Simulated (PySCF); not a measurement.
```xyz
12
charge 0, multiplicity 1
C    -2.0556    1.9243    0.9069
C    -1.1652    1.1437    0.6589
C    -0.1378    0.2250    0.5825
C    -0.1363   -1.0323    0.9571
O     0.9671    0.8793    0.0532
Si    1.8492    0.4105   -1.2966
Br    3.3384   -1.4437   -1.0042
H    -2.9017    2.4676    1.1274
H    -0.9860   -1.4621    1.4128
H     0.8285   -1.5126    0.8084
H     0.6730   -0.4137   -1.8962
H     2.6207    1.4955   -1.3359
```

Geometry: a frame of a GFN2-xTB molecular-dynamics simulation, not a minimum.

Work out the structure from the coordinates.

The molecule is C₄H₅BrOSi. As SMILES it reads `C#CC(=C)O[SiH2]Br`. It has no ring. Among its groups: alkene, alkyne, Si–H bond, Si–O bond. Coordination, clear cases only: 2 C trigonal planar; 1 O bent.

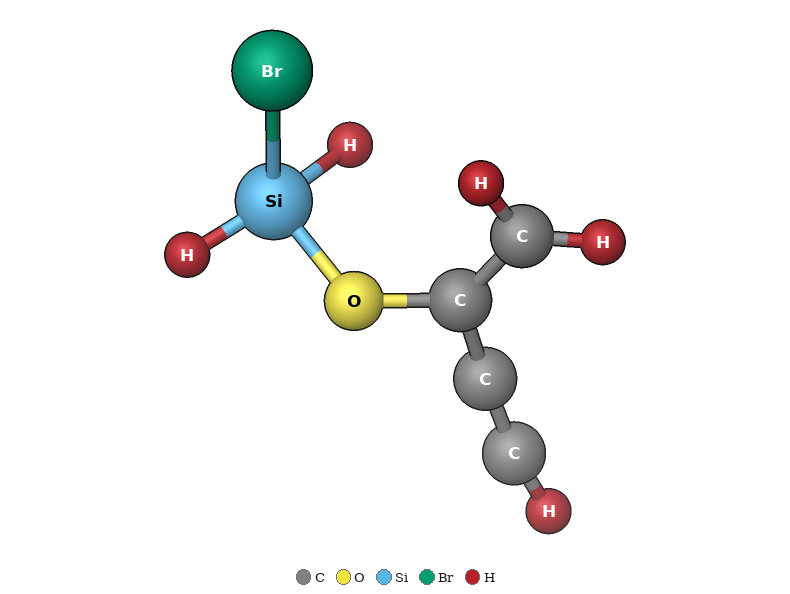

Cost: the PBE0/pcSseg-1 NMR shielding run behind this (12 atoms in its input) needed 63 s of wall time on one thread (processor not recorded).
